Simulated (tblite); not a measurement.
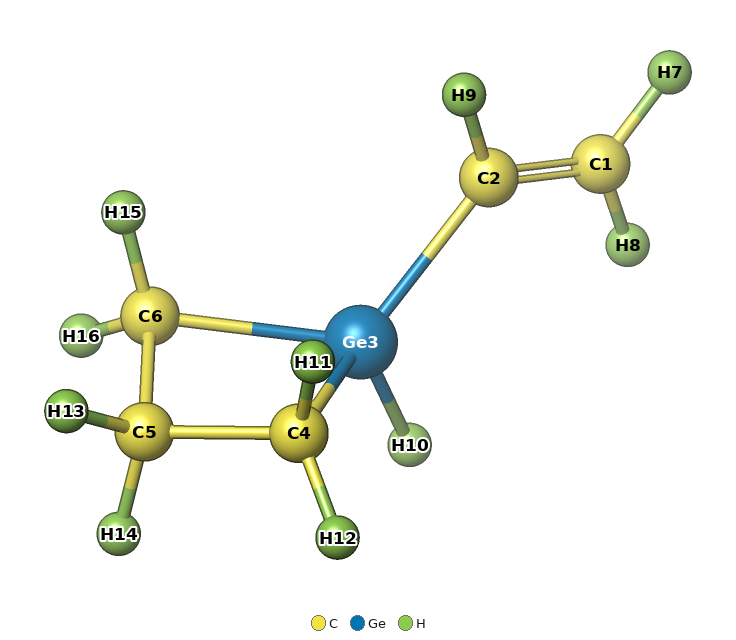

Atoms fade into the background with distance from the viewer. Computed geometry: GFN2-xTB optimisation. A GFN2-xTB frequency run at this geometry shows a minimum.

How is the 4-membered ring Ge3–C4–C5–C6 puckered?

It is puckered (butterfly). The Cremer–Pople amplitude Q is 0.27 Å.

Give the torsion angles round the ring, beginning with the bond from its second to its third atom.

−21°, 21°, −16°, 16°.

The GFN2-xTB harmonic vibrations run behind this (16 atoms in its input) needed 0.46 s of wall time on one thread of Arm Neoverse V1, with a peak memory of 0.18 GiB. The host was shared, so the time is rough.
